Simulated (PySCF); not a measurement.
# C₅H₇N₂O+: runs on many settings

Which settings matter for C₅H₇N₂O+ (`CC(=O)[n+]1cc[nH]c1`)?

Programs: PySCF 2.14.0, with density-fitted response routines of our own. Each step states its level of theory. These are calculated values for one molecule, in the gas phase or a continuum, unless marked as measured. Atoms count from 0, in the outputs and in this text.

**1. Starting geometry**

15 atoms, charge 1, multiplicity 1; geometry from: GFN2-xTB.

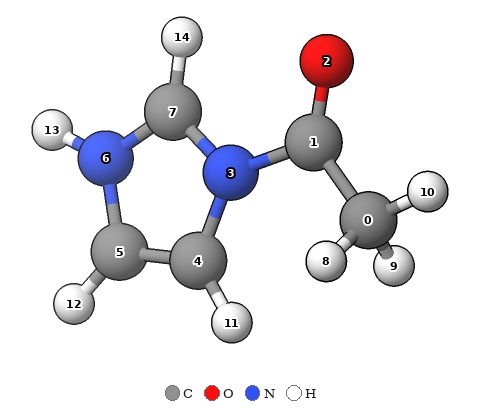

The starting geometry (carbon grey, oxygen red, nitrogen blue, hydrogen white), atoms numbered.

**2. NMR shieldings: PBE0/pcSseg-1**

Job settings and geometry (Å):

```
{"job": {"kind": "nmr", "xc": "PBE0", "basis": "pcSseg-1"}, "charge": 1, "multiplicity": 1}
C      2.300838    -0.304021     0.264600
C      1.335995     0.645836    -0.325756
O      1.534264     1.657456    -0.907185
N     -0.079624     0.249305    -0.149567
C     -0.609004    -0.851237     0.471763
C     -1.961322    -0.760576     0.366403
N     -2.230225     0.391415    -0.315652
C     -1.089438     0.987763    -0.619116
H      2.143753    -0.397876     1.338244
H      2.199818    -1.289550    -0.187799
H      3.308312     0.064950     0.086367
H     -0.012678    -1.608931     0.937048
H     -2.728736    -1.419312     0.720668
H     -3.156093     0.730424    -0.548857
H     -0.960275     1.912344    -1.153071
```

Method: GIAO PBE0/pcSseg-1 NMR shielding, non-relativistic, gas phase.

The run is started by

```sh
$ OMP_NUM_THREADS=1 python probes_run.py task.json out
```

This one command runs all jobs of the session in turn.

The log of the run:

```text
coarse grid: 12984 points
cycle   1  E = -378.5543643424  dE =  2.020e+00  |g| = 8.575e-01  |ddm| = 3.541e+00
cycle   2  E = -377.9817850957  dE =  5.726e-01  |g| = 1.933e+00  |ddm| = 2.100e+00
cycle   3  E = -378.7051734845  dE = -7.234e-01  |g| = 1.428e-01  |ddm| = 1.535e+00
cycle   4  E = -378.7072242391  dE = -2.051e-03  |g| = 1.137e-01  |ddm| = 1.945e-01
cycle   5  E = -378.7101174525  dE = -2.893e-03  |g| = 2.487e-02  |ddm| = 9.177e-02
cycle   6  E = -378.7102493137  dE = -1.319e-04  |g| = 6.145e-03  |ddm| = 2.002e-02
cycle   7  E = -378.7102563231  dE = -7.009e-06  |g| = 2.781e-03  |ddm| = 5.679e-03
final grid: 126840 points
cycle   8  E = -378.7647687041  dE = -2.629e-05  |g| = 1.468e-02  |ddm| = 3.895e-02
cycle   9  E = -378.7646627993  dE =  1.059e-04  |g| = 2.794e-02  |ddm| = 2.706e-02
cycle  10  E = -378.7648106305  dE = -1.478e-04  |g| = 2.626e-03  |ddm| = 1.849e-02
cycle  11  E = -378.7648119378  dE = -1.307e-06  |g| = 6.352e-04  |ddm| = 1.916e-03
cycle  12  E = -378.7648120196  dE = -8.180e-08  |g| = 2.243e-04  |ddm| = 5.898e-04
cycle  13  E = -378.7648120309  dE = -1.123e-08  |g| = 4.094e-05  |ddm| = 1.862e-04
cycle  14  E = -378.7648120312  dE = -3.150e-10  |g| = 1.803e-05  |ddm| = 4.400e-05
converged SCF energy = -378.7648120312

GIAO shielding tensors (ppm)
atom      isotropic    diamagn.    paramagn.     s11        s22        s33       span
  0 C      164.709     251.640     -86.930    148.395    153.695    192.038     43.642
  1 C       18.230     247.460    -229.230   -114.844     67.146    102.388    217.232
  2 O     -208.973     398.666    -607.639   -579.963   -346.988    300.031    879.994
  3 N       15.331     338.616    -323.285    -78.167    -14.613    138.773    216.940
  4 C       60.152     252.390    -192.238    -19.183     56.225    143.415    162.597
  5 C       58.083     255.958    -197.875    -18.481     53.396    139.336    157.817
  6 N       73.585     332.139    -258.554    -41.608     68.260    194.102    235.710
  7 C       47.543     251.691    -204.148     -3.484     10.737    135.378    138.862
  8 H       28.684      28.900      -0.216     24.707     27.960     33.384      8.677
  9 H       28.686      28.911      -0.225     24.703     27.978     33.378      8.675
 10 H       28.265      25.138       3.128     23.749     26.310     34.737     10.988
 11 H       23.845      31.623      -7.778     19.975     24.597     26.962      6.988
 12 H       23.967      29.222      -5.255     20.301     25.028     26.571      6.270
 13 H       21.751      28.468      -6.716     16.110     21.945     27.200     11.090
 14 H       22.736      30.224      -7.487     17.791     24.802     25.615      7.824
```

Wall time 26 s (1 thread of Arm Neoverse V1, shared host); peak memory 0.75 GiB.

The references, computed at this level on geometries of the same kind, shield at (ppm): 1H TMS 31.72, 13C TMS 186.9, 15N NH3 267.7, 17O H2O 336.1. Their shielding less the atom's gives the shift. The references are single molecules in the gas phase, so shifts against H2O, NH3, PH3, H3PO4 or CFCl3 are not on the usual liquid scales and can be off by tens of ppm. Atoms listed in one row are averaged.

| atoms | environment | σ (ppm) | δ (ppm) |
| --- | --- | --- | --- |
| C1 | amide carbonyl carbon | 18.2 | 168.7 |
| C7 | aromatic CH between two ring heteroatoms | 47.5 | 139.4 |
| C5 | aromatic CH next to a ring nitrogen | 58.1 | 128.8 |
| C4 | aromatic CH next to a ring nitrogen | 60.2 | 126.8 |
| C0 | methyl carbon α to a carbonyl | 164.7 | 22.2 |
| H13 | hydrogen on a pyrrole-type ring nitrogen | 21.75 | 9.97 |
| H14 | hydrogen on an aromatic CH between two ring heteroatoms | 22.74 | 8.98 |
| H11 | hydrogen on an aromatic CH next to a ring nitrogen | 23.84 | 7.87 |
| H12 | hydrogen on an aromatic CH next to a ring nitrogen | 23.97 | 7.75 |
| H8, H9, H10 | hydrogen on a methyl carbon α to a carbonyl | 28.55 | 3.17 |
| O2 | amide-type carbonyl oxygen | -209.0 | 545.1 |
| N3 | cationic ring nitrogen | 15.3 | 252.4 |
| N6 | pyrrole-type ring nitrogen | 73.6 | 194.1 |

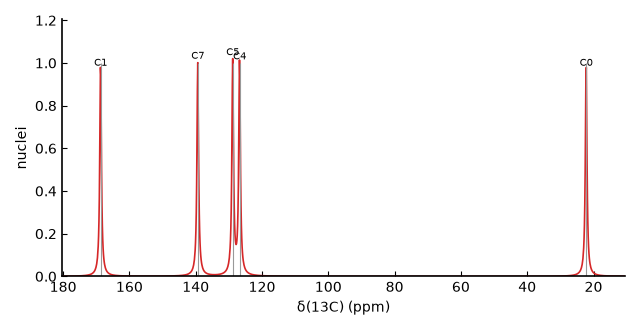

13C lines at the computed shifts, without couplings. Lines are broadened to a width of 0.59 ppm (Lorentzian).

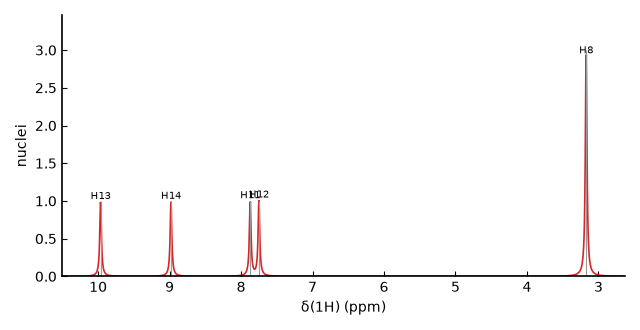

1H lines at the computed shifts, without couplings. Lines are broadened to a width of 0.03 ppm (Lorentzian).

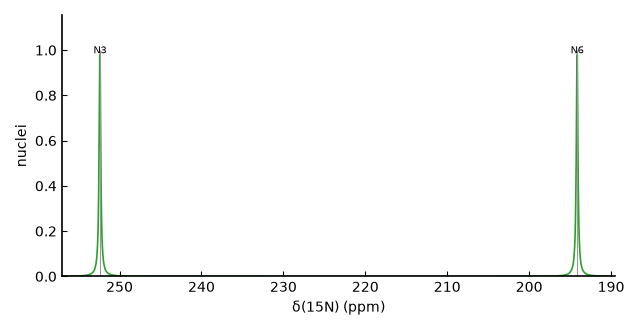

15N lines at the computed shifts, without couplings. Lines are broadened to a width of 0.23 ppm (Lorentzian).

The run also stored atomic charges by several schemes (e):

| atoms | Mulliken | IAO | Hirshfeld | ESP fit |
| --- | --- | --- | --- | --- |
| C0 | -0.28 | -0.49 | -0.10 | -0.51 |
| C1 | 0.44 | 0.48 | 0.25 | 0.58 |
| O2 | -0.29 | -0.34 | -0.16 | -0.39 |
| N3 | -0.62 | -0.08 | 0.02 | 0.11 |
| C4 | 0.13 | -0.08 | 0.02 | -0.23 |
| C5 | 0.13 | -0.06 | 0.04 | -0.08 |
| N6 | -0.35 | -0.16 | 0.01 | -0.16 |
| C7 | 0.47 | 0.11 | 0.14 | 0.02 |

Hirshfeld charges:

C0 -0.10; C1 0.25; O2 -0.16; N3 0.02; C4 0.02; C5 0.04; N6 0.01; C7 0.14; H8 0.08; H9 0.08; H10 0.09; H11 0.10; H12 0.11; H13 0.21; H14 0.12

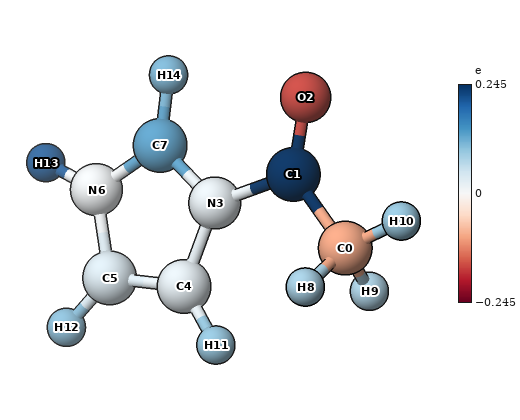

Hirshfeld charges, as colours on the atoms.

Mayer bond orders: C0–C1 1.06, C1–O2 2.08, C1–N3 0.74, N3–C4 1.10, C4–C5 1.63, C5–N6 1.12, N6–C7 1.32, C7–N3 1.26.

Ring of atoms N3, C4, C5, N6, C7: NICS(0) -13.6, NICS(1) -10.4, NICS(1)zz -27.4 ppm (means of both faces).

Orbitals, density, ELF and potential are computed afterwards from the orbital file.

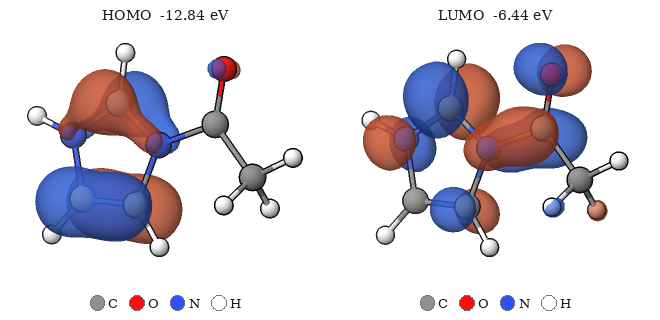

PBE0/pcSseg-1 orbitals near the gap, drawn at the value that encloses 70 % of each; the two colours are the two signs.

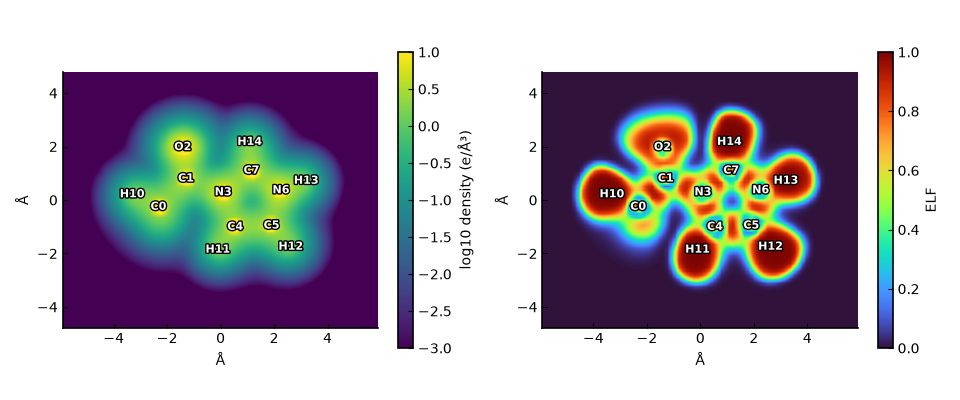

Density (left) and ELF (right) in a plane through or near 13 of the atoms.

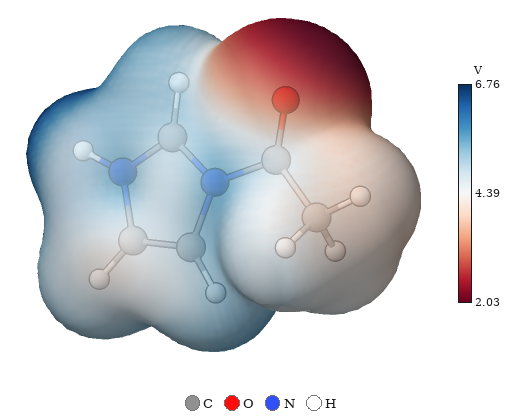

Electrostatic potential on the surface of density 0.002 e/bohr³; red is low, blue high. It runs from 2.03 V near O2 to 6.76 V near H13.

**3. Excited states and response: PBE0/def2-SVPD**

The job, as its differences from that of step 2:

```diff
@@ -1,2 +1,2 @@
-{"job": {"kind": "nmr", "xc": "PBE0", "basis": "pcSseg-1"}, "charge": 1, "multiplicity": 1}
+{"job": {"kind": "uv", "xc": "PBE0", "basis": "def2-SVPD", "nstates": 6, "ntriplets": 2}, "charge": 1, "multiplicity": 1}
 C      2.300838    -0.304021     0.264600
```

Method: TDDFT PBE0/def2-SVPD, vertical, gas phase, core orbitals frozen in the response.

The log of the run:

```text
coarse grid: 12984 points
cycle   1  E = -378.3493797265  dE =  1.945e+00  |g| = 8.321e-01  |ddm| = 6.660e+00
cycle   2  E = -377.7873552125  dE =  5.620e-01  |g| = 1.893e+00  |ddm| = 3.522e+00
cycle   3  E = -378.4976146493  dE = -7.103e-01  |g| = 1.379e-01  |ddm| = 2.413e+00
cycle   4  E = -378.4995994681  dE = -1.985e-03  |g| = 1.096e-01  |ddm| = 3.296e-01
cycle   5  E = -378.5023483470  dE = -2.749e-03  |g| = 2.448e-02  |ddm| = 1.550e-01
cycle   6  E = -378.5024814023  dE = -1.331e-04  |g| = 5.711e-03  |ddm| = 3.949e-02
cycle   7  E = -378.5024874971  dE = -6.095e-06  |g| = 2.763e-03  |ddm| = 1.045e-02
final grid: 126840 points
cycle   8  E = -378.5558908604  dE = -3.141e-05  |g| = 1.373e-02  |ddm| = 1.643e-01
cycle   9  E = -378.5557963094  dE =  9.455e-05  |g| = 2.588e-02  |ddm| = 4.447e-02
cycle  10  E = -378.5559294589  dE = -1.331e-04  |g| = 2.457e-03  |ddm| = 2.710e-02
cycle  11  E = -378.5559306470  dE = -1.188e-06  |g| = 6.262e-04  |ddm| = 3.780e-03
cycle  12  E = -378.5559307277  dE = -8.066e-08  |g| = 2.180e-04  |ddm| = 1.049e-03
cycle  13  E = -378.5559307387  dE = -1.098e-08  |g| = 4.239e-05  |ddm| = 4.173e-04
cycle  14  E = -378.5559307390  dE = -3.497e-10  |g| = 1.875e-05  |ddm| = 1.139e-04
converged SCF energy = -378.5559307390

Static polarisability (au): isotropic 66.385, principal 42.257 72.377 84.521

Singlet excitations
state   eV       nm        f      main configurations
  1   4.7585    260.6   0.00033   H-1->L 0.94
  2   5.4704    226.6   0.04360   H->L 0.98
  3   7.0024    177.1   0.00084   H-1->L+1 0.77, H-1->L+2 0.18
  4   7.0681    175.4   0.00131   H->L+1 0.50, H-2->L 0.46
  5   7.6146    162.8   0.35998   H-2->L 0.42, H->L+1 0.33, H->L+2 0.20
  6   7.8202    158.5   0.00004   H-1->L+2 0.76, H-1->L+1 0.20

Triplet excitations (Tamm-Dancoff, eV): 4.0701 4.2594
```

Run time: 37 s. Hardware: 1 thread of Arm Neoverse V1, shared host; peak memory 0.88 GiB.

The orbitals next to the gap, with their largest atomic shares:

| orbital | eV | atoms |
| --- | --- | --- |
| HOMO−3 | -15.61 | C0 29 %, O2 13 %, H8 12 % |
| HOMO−2 | -14.76 | O2 27 %, N3 24 %, N6 21 % |
| HOMO−1 | -13.19 | O2 66 %, C1 10 %, C0 9 % |
| HOMO | -12.80 | C5 29 %, C4 28 %, C7 18 % |
| LUMO | -6.49 | C7 22 %, C1 17 %, O2 16 % |
| LUMO+1 | -4.81 | C5 29 %, C4 18 %, N6 16 % |
| LUMO+2 | -3.80 | C1 20 %, N3 19 %, C4 14 % |

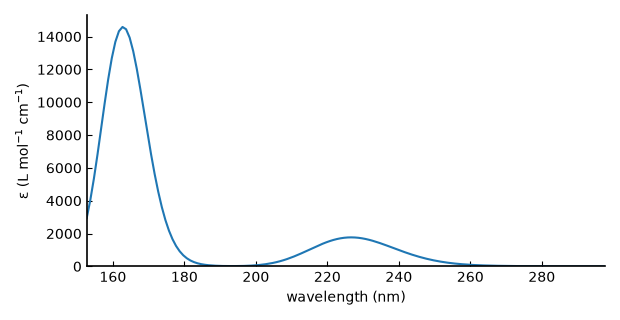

Absorption spectrum: each of the 6 states is a Gaussian band of 0.4 eV half-width at 1/e. Beyond the last state computed it falls off for lack of states.

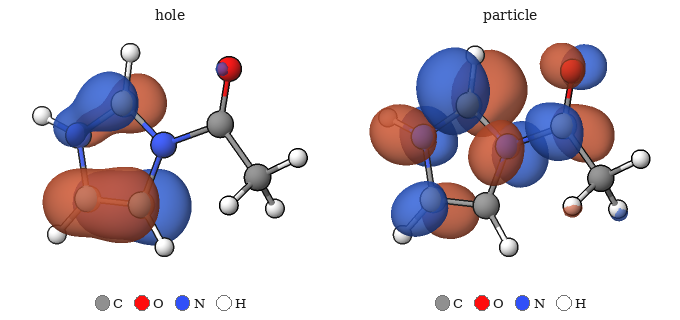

Leading natural transition orbitals of singlet state 5: the electron leaves the hole (left) for the particle orbital (right).

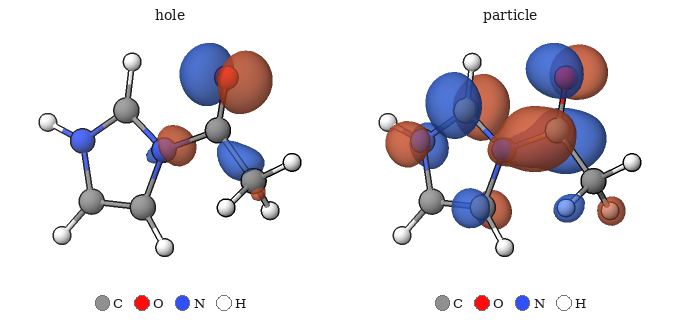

Leading natural transition orbitals of singlet state 1: the electron leaves the hole (left) for the particle orbital (right).

Ground-state properties from the same run:

| property | computed |
| --- | --- |
| polarisability (Å³) | 9.84 |
| HOMO–LUMO gap (eV) | 6.31 |
| −ε(HOMO) (eV) | 12.80 |

**4. TDDFT and polarisability: PBE0/def2-SVPD in benzene**

The job, as its differences from that of step 3:

```diff
@@ -1,2 +1,2 @@
-{"job": {"kind": "uv", "xc": "PBE0", "basis": "def2-SVPD", "nstates": 6, "ntriplets": 2}, "charge": 1, "multiplicity": 1}
+{"job": {"kind": "uv", "xc": "PBE0", "basis": "def2-SVPD", "solvent": "benzene", "nstates": 12, "ntriplets": 5, "tda": false, "scf": {"level_shift": 0.2, "conv": 1e-07}}, "charge": 1, "multiplicity": 1}
 C      2.300838    -0.304021     0.264600
```

Level: TDDFT PBE0/def2-SVPD, vertical, IEF-PCM benzene (non-equilibrium linear response), core orbitals frozen in the response.

The log of the run:

```text
final grid: 126840 points
cycle   1  E = -378.4219038333  dE =  1.929e+00  |g| = 8.916e-01  |ddm| = 6.397e+00
cycle   2  E = -378.3242153960  dE =  9.769e-02  |g| = 1.256e+00  |ddm| = 2.723e+00
cycle   3  E = -378.5920520315  dE = -2.678e-01  |g| = 2.751e-01  |ddm| = 1.181e+00
cycle   4  E = -378.6078768758  dE = -1.582e-02  |g| = 6.621e-02  |ddm| = 4.409e-01
cycle   5  E = -378.6089189102  dE = -1.042e-03  |g| = 1.079e-02  |ddm| = 1.054e-01
cycle   6  E = -378.6089447055  dE = -2.580e-05  |g| = 8.257e-03  |ddm| = 3.289e-02
cycle   7  E = -378.6089560963  dE = -1.139e-05  |g| = 3.088e-03  |ddm| = 1.321e-02
cycle   8  E = -378.6089578773  dE = -1.781e-06  |g| = 7.695e-04  |ddm| = 5.853e-03
cycle   9  E = -378.6089580234  dE = -1.461e-07  |g| = 1.206e-04  |ddm| = 1.776e-03
cycle  10  E = -378.6089580312  dE = -7.820e-09  |g| = 4.198e-05  |ddm| = 3.985e-04
level shift removed, Fock matrix diagonalised once more
converged SCF energy = -378.6089580312

Static polarisability (au): isotropic 75.667, principal 47.377 83.617 96.006

Singlet excitations
state   eV       nm        f      main configurations
  1   4.8971    253.2   0.00051   H-1->L 0.94
  2   5.2963    234.1   0.05525   H->L 0.99
  3   6.9806    177.6   0.00430   H->L+1 0.52, H-2->L 0.45
  4   7.2637    170.7   0.00112   H-1->L+1 0.78, H-1->L+2 0.17
  5   7.4263    167.0   0.50906   H-2->L 0.45, H->L+1 0.35, H->L+2 0.16
  6   7.7778    159.4   0.00457   H->L+3 0.98
  7   7.9336    156.3   0.16733   H->L+2 0.67, H-3->L 0.12
  8   8.0799    153.4   0.00019   H-1->L+2 0.69, H-1->L+1 0.18, H-4->L 0.11
  9   8.1034    153.0   0.00010   H-4->L 0.86, H-1->L+2 0.09
 10   8.1533    152.1   0.21170   H-3->L 0.81
 11   8.4532    146.7   0.00951   H->L+4 0.93
 12   8.6744    142.9   0.04076   H-1->L+3 0.87, H-1->L+4 0.10

Triplet excitations (Tamm-Dancoff, eV): 4.0159 4.3984 5.0456 5.6706 6.5936
```

Wall time 44 s (1 thread of Arm Neoverse V1, shared host); peak memory 0.99 GiB.

Key values: HOMO -10.23 eV, LUMO -4.03 eV; lowest singlet 4.90 eV.

**5. Nuclear shieldings: PBE0/ANO-RCC-VDZP**

The job, as its differences from that of step 4:

```diff
@@ -1,2 +1,2 @@
-{"job": {"kind": "uv", "xc": "PBE0", "basis": "def2-SVPD", "solvent": "benzene", "nstates": 12, "ntriplets": 5, "tda": false, "scf": {"level_shift": 0.2, "conv": 1e-07}}, "charge": 1, "multiplicity": 1}
+{"job": {"kind": "nmr", "xc": "PBE0", "basis": "ANO-RCC-VDZP", "pop": false, "grid": 3}, "charge": 1, "multiplicity": 1}
 C      2.300838    -0.304021     0.264600
```

Method: GIAO PBE0/ANO-RCC-VDZP NMR shielding, non-relativistic, gas phase.

The log of the run:

```text
coarse grid: 12984 points
cycle   1  E = -378.7711714864  dE =  2.029e+00  |g| = 8.377e-01  |ddm| = 5.597e+00
cycle   2  E = -378.1822825862  dE =  5.889e-01  |g| = 1.932e+00  |ddm| = 2.543e+00
cycle   3  E = -378.9233328514  dE = -7.411e-01  |g| = 1.410e-01  |ddm| = 1.793e+00
cycle   4  E = -378.9255883202  dE = -2.255e-03  |g| = 1.095e-01  |ddm| = 2.426e-01
cycle   5  E = -378.9283010014  dE = -2.713e-03  |g| = 2.534e-02  |ddm| = 1.175e-01
cycle   6  E = -378.9284439203  dE = -1.429e-04  |g| = 5.758e-03  |ddm| = 2.521e-02
cycle   7  E = -378.9284499559  dE = -6.036e-06  |g| = 2.839e-03  |ddm| = 7.656e-03
final grid: 181136 points
cycle   8  E = -378.9192783129  dE = -2.877e-05  |g| = 1.386e-02  |ddm| = 4.257e-02
cycle   9  E = -378.9191776743  dE =  1.006e-04  |g| = 2.640e-02  |ddm| = 3.248e-02
cycle  10  E = -378.9193181509  dE = -1.405e-04  |g| = 2.481e-03  |ddm| = 2.230e-02
cycle  11  E = -378.9193193712  dE = -1.220e-06  |g| = 6.569e-04  |ddm| = 2.306e-03
cycle  12  E = -378.9193194596  dE = -8.841e-08  |g| = 2.149e-04  |ddm| = 8.051e-04
cycle  13  E = -378.9193194702  dE = -1.056e-08  |g| = 4.064e-05  |ddm| = 2.209e-04
cycle  14  E = -378.9193194705  dE = -3.090e-10  |g| = 1.894e-05  |ddm| = 5.326e-05
converged SCF energy = -378.9193194705

GIAO shielding tensors (ppm)
atom      isotropic    diamagn.    paramagn.     s11        s22        s33       span
  0 C      171.748     246.784     -75.036    156.368    162.312    196.563     40.195
  1 C       24.512     248.141    -223.629   -103.062     72.988    103.610    206.672
  2 O     -178.164     396.520    -574.683   -551.724   -311.453    328.687    880.410
  3 N       20.932     319.656    -298.723    -72.290     -8.206    143.293    215.582
  4 C       68.601     252.567    -183.966     -9.563     65.046    150.320    159.883
  5 C       66.997     252.186    -185.189     -7.519     62.538    145.970    153.489
  6 N       81.318     311.139    -229.820    -31.602     74.909    200.648    232.250
  7 C       55.921     252.412    -196.491      4.236     21.509    142.019    137.782
  8 H       28.899      30.090      -1.191     24.978     28.367     33.352      8.375
  9 H       28.900      30.099      -1.199     24.970     28.383     33.347      8.376
 10 H       28.612      26.679       1.934     24.290     27.100     34.446     10.156
 11 H       23.652      33.489      -9.836     20.032     23.865     27.060      7.028
 12 H       23.749      30.170      -6.421     20.266     24.644     26.336      6.070
 13 H       21.195      29.271      -8.075     15.709     20.799     27.079     11.371
 14 H       22.394      31.917      -9.522     17.949     24.149     25.085      7.136
```

Run time: 37 s. Hardware: 1 thread of Arm Neoverse V1, shared host; peak memory 0.76 GiB.

This run: δ C1 165.9, C7 134.5, C5 123.4, C4 121.8, H13 10.57, H14 9.37 ppm.

[end of part 1 of 2]
